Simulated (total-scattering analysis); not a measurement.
# Neighbours in liquid CaAl₂O₄

The sample is liquid CaAl₂O₄ at 2200 K, 70 atoms in a periodic box. The method: ab initio molecular dynamics, DFT, PBE, plane waves, PAW, Langevin thermostat, no spin, fixed volume, run in the unnamed code. The density is 2.83 g/cm³, the mean pressure 2.4 GPa. All curves are averages over 0.8 ps. That is long enough for bond lengths and angles, too short for slow changes of the network. It starts from the last frame of a classical run.

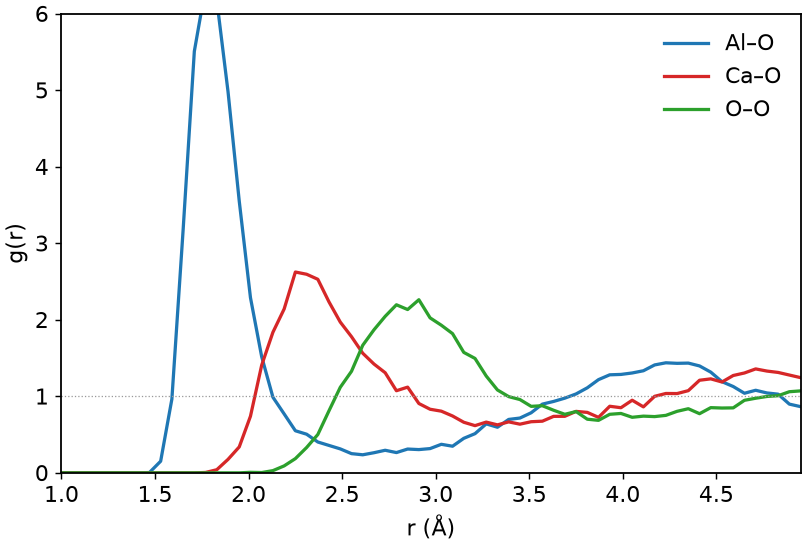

The first peak of Al–O runs out of the frame, up to g = 6.3. Ca–Al, Al–Al and Ca–Ca are left out.

## Read from the plot

1. How far apart are the nearest Al–O neighbours?
2. Up to what distance does the first shell of O around Al reach?
3. Each Al has 4.49 O neighbours in that shell. The sample holds 28.6 % Al and 57.1 % O atoms. How many Al surround each O?

## Answers

1. 1.79 Å, where the Al–O curve has its first maximum (its top lies above the frame).
2. To the first minimum, 2.62 Å.
3. 4.49 × 28.6/57.1 = 2.25, since both counts are of the same pairs.

Unless a measurement is named, the values are calculated.

Measured cost: 58 min on 4 threads of Arm Neoverse V2, shared host (unnamed code, dynamics of 717 steps, PBE, CaAl2O4, 70 atoms, k-mesh 1×1×1, cutoff 420 eV).
